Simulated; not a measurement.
# Si2As3: one candidate structure

Aim: relax Si2As3 from this start, corundum type (R-3c, No. 167), and see where it ends.

Program: an electronic-structure code. Level of theory: DFT PBE, scalar-relativistic, plane waves, PAW. These are calculated values, not measurements.

## 1. The starting structure

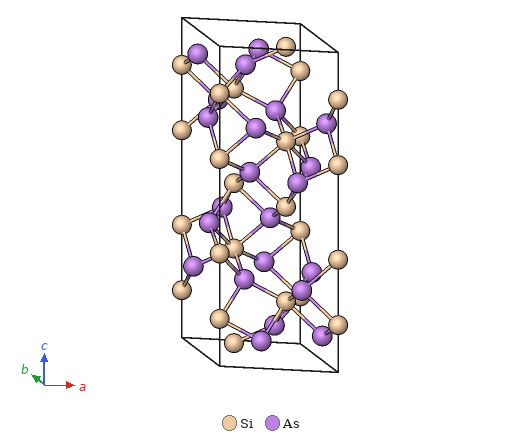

The starting structure, seen slightly off an axis (silicon light orange, arsenic purple). The cell drawn here is the conventional one.

Coordinates:

```
Si As
1.0
     3.09919    1.78932    5.64100
    -3.09919    1.78932    5.64100
     0.00000   -3.57864    5.64100
Si As
4 6
Cartesian
  0.0000 0.0000 14.4214
  0.0000 0.0000 10.9631
  0.0000 0.0000 2.5016
  0.0000 0.0000 5.9599
  -1.2009 -1.7893 7.0512
  2.1501 -0.1454 7.0512
  -0.9491 1.9347 7.0512
  1.2009 1.7893 9.8717
  -2.1501 0.1454 9.8717
  0.9491 -1.9347 9.8717
```

## 2. Quick check of gap, pressure and forces

The input, input.yaml:

```yaml
crystal:
  lattice:
    - [3.0991940211, 1.7893205023, 5.6409985263]
    - [-3.0991940211, 1.7893205023, 5.6409985263]
    - [0.0, -3.5786410048, 5.6409985263]
  atoms:
    - { symbol: Si, position: [0.85218, 0.85218, 0.85218] }
    - { symbol: Si, position: [0.64782, 0.64782, 0.64782] }
    - { symbol: Si, position: [0.14782, 0.14782, 0.14782] }
    - { symbol: Si, position: [0.35218, 0.35218, 0.35218] }
    - { symbol: As, position: [0.05625, 0.44375, 0.75] }
    - { symbol: As, position: [0.75, 0.05625, 0.44375] }
    - { symbol: As, position: [0.44375, 0.75, 0.05625] }
    - { symbol: As, position: [0.94375, 0.55625, 0.25] }
    - { symbol: As, position: [0.25, 0.94375, 0.55625] }
    - { symbol: As, position: [0.55625, 0.25, 0.94375] }
basis:
  ecutwfc: 420
kpoints:
  mp_grid: { grid: [6, 6, 6] }
hamiltonian:
  xc: pbe
scf:
  occupations: { method: gaussian, width: 0.1 }
  lower_state_search: "off"
output:
  forces: true
  stress: true
  eigenvalues: true
```

The run is started by

```
$ dft run input.yaml --threads 1 --pin off --max-ram 2560MiB --backend cpu --events-out ev --progress --plain --runs-dir out
```

Standard output (excerpt; [...] marks lines left out):

```text
Warning: RAYON_NUM_THREADS=1 ignored (pool sized by the plan → 1); use --threads N
[...]
Pseudopotentials: kind: paw
Pseudopotential: Si, paw, valence charge 4, recommended cutoff 420 eV (normal), Si.paw
Pseudopotential: As, paw, valence charge 15, recommended cutoff 420 eV (normal), As.paw
Functional definition: PBE
[...]
Crystal: 10 atoms, lattice volume = 187.691 Å³
Basis set: ecut = 420 eV, 3673 PW (Γ), exchange–correlation on 90×90×90 points (8 copies of the dense FFT grid, shifted against one another)
Bands: 64, of which v1, the nominal top of the filled ones, is band 53 counted from 1 (52 counted from 0)
Symmetry: 12 space group operations
Space group: R-3c (ITA 167), of the structure as read, at distance tolerance 5.7e-5 Å
[...]
Entropy (-TS):   -0.031142 eV (-3.114 meV/atom)
Fermi energy:    10.141967 eV
[...]
--- Forces (eV/Å), atoms counted from 1 ---
  atom   1  Si    -0.00000000     0.00000000    -0.25118077
  atom   2  Si    -0.00000000    -0.00000000     0.25118077
  atom   3  Si     0.00000000    -0.00000000     0.25118077
  atom   4  Si     0.00000000     0.00000000    -0.25118077
  atom   5  As    -0.39073789    -0.00000000    -0.00000000
  atom   6  As     0.19536895    -0.33838894    -0.00000000
  atom   7  As     0.19536895     0.33838894     0.00000000
  atom   8  As     0.39073789    -0.00000000    -0.00000000
[...]
--- Stress (GPa, compression-positive) ---
        4.983501       0.000000       0.000000
        0.000000       4.983501       0.000000
        0.000000       0.000000       2.813652
  P = ⅓ Tr σ = 4.2602 GPa (42.602 kbar)
--- Band table (eV; the first three rows and the last of 32) ---
[...]
```

It took 26 s on 1 thread of Arm Neoverse V2, shared host; peak memory 0.59 GiB.

Read-out: pressure 4.3 GPa, largest force 0.39 eV/Å, gap on this mesh none (metal). Stress or forces are large, so a loose relaxation on a coarse mesh comes first.

[end of part 1 of 4]
